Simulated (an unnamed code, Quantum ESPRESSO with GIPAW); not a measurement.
# What ²⁷Al NMR sees of each atom in Sr₄Al₁₄O₂₅ glass

Aluminate glass of composition Sr₄Al₁₄O₂₅, as a cell of 43 atoms that classical molecular dynamics quenched from the melt and PBE relaxed. Each point is one Al atom, with its shielding from a GIPAW calculation (PBE, Quantum ESPRESSO), turned into a shift against Al³⁺ in water by a line through measured crystals, and its coupling from the field gradient by the unnamed code. The number in square brackets counts the bonded anions.

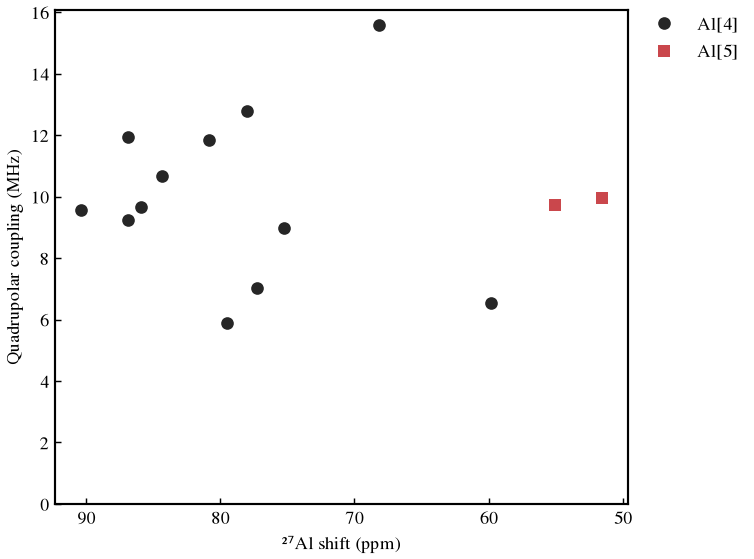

Al[4] averages 79.4 ppm and Al[5] 53.3 ppm. The two don't overlap on this axis. The cell is small and was quenched fast, so it shows how the kinds of atom differ, not how many of each a real glass holds.

Measured cost of this study's runs, whether or not they are used above (PBE, Sr4Al14O25, 43 atoms), on shared hosts:

| program | run | k-mesh | cutoff | hardware | wall time |
| --- | --- | --- | --- | --- | --- |
| unnamed code | cell relaxation | 2×2×2 | 420 eV | 4 threads of Arm Neoverse V1 | 2.9 min |
| unnamed code | SCF and fields at the nuclei | 2×2×2 | 420 eV | 4 threads of Arm Neoverse V1 | 27 s |

Each time is that of one step. Some steps read the files of earlier runs, which need not all be listed here.

[This study's Quantum ESPRESSO runs used a patched development version (8.0dev).]
